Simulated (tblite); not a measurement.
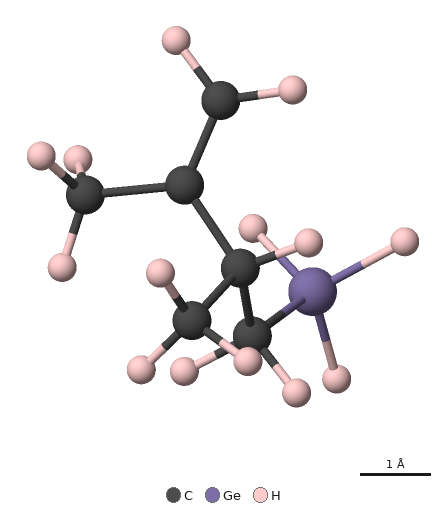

This is the input geometry for a relaxation of C6H14Ge. The picture is a ball-and-stick view, seen from a free direction.

Method: GFN2-xTB geometry optimisation, gas phase (tblite 0.8.0).

```xyz
21

C    -1.0454   -1.6465   -1.0641
C    -0.8839   -0.5905   -0.2654
C    -1.6267   -0.5675    1.0517
C     0.0273    0.5164   -0.6283
C    -0.7844    1.8073   -0.6541
C     1.1567    0.7718    0.2997
Ge    2.3982   -0.6782    0.5580
H    -0.5187   -1.7129   -2.0255
H    -1.7390   -2.4501   -0.7467
H    -2.7334   -0.5990    0.8039
H    -1.3917   -1.4853    1.5964
H    -1.4142    0.3337    1.6503
H     0.4272    0.2744   -1.6254
H    -0.2195    2.4898   -1.3382
H    -1.8052    1.6495   -1.0620
H    -0.7916    2.2614    0.3582
H     0.7799    1.1785    1.2892
H     1.7581    1.6056   -0.1153
H     1.8772   -1.8310    1.4311
H     3.6367   -0.0723    1.2960
H     2.8835   -1.2381   -0.8099
```

Q: Predict the outcome.

A: The atom that moves furthest after the best rigid fit is H10 (0.86 Å). Largest moves by element: H 0.86 Å, C 0.34 Å, Ge 0.14 Å. Among the contacts that change: Ge7–H20 1.564 → 1.500 Å, Ge7–H21 1.556 → 1.493 Å, C4–C6 1.484 → 1.532 Å, C6–Ge7 1.926 → 1.972 Å. Bond angles that change, for instance: C2–C4–C6 116.4° → 110.3°, C4–C5–H14 104.9° → 110.0°, C5–C4–C6 105.7° → 110.6°. Among other motions, groups turn about C2–C3 by about 55°. The energy falls by 49.3 kJ/mol in 146 geometry steps.

Final geometry:

```xyz
21

C    -0.7420   -1.7283   -0.9328
C    -0.7913   -0.6152   -0.2153
C    -1.5687   -0.5343    1.0618
C    -0.0339    0.6158   -0.6496
C    -0.9241    1.8570   -0.7183
C     1.1608    0.8593    0.2773
Ge    2.2841   -0.7452    0.5107
H    -0.2003   -1.7836   -1.8630
H    -1.2594   -2.6244   -0.6325
H    -2.3883    0.1762    0.9656
H    -1.9837   -1.5051    1.3188
H    -0.9301   -0.2027    1.8799
H     0.3589    0.4204   -1.6544
H    -0.3693    2.6904   -1.1449
H    -1.7939    1.6676   -1.3442
H    -1.2627    2.1496    0.2730
H     0.8141    1.1985    1.2553
H     1.7718    1.6673   -0.1314
H     1.6553   -1.7711    1.3942
H     3.5931   -0.3760    1.1429
H     2.6007   -1.3989   -0.7936
```

After the run, drawn alike:

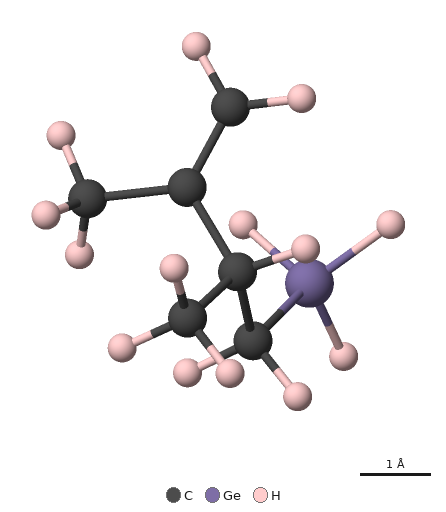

The GFN2-xTB geometry optimisation behind this (21 atoms in its input) needed 1.8 s (wall time) on one thread of Arm Neoverse N1, with a peak memory of 0.18 GiB. The host was shared with other jobs, which can slow a run.
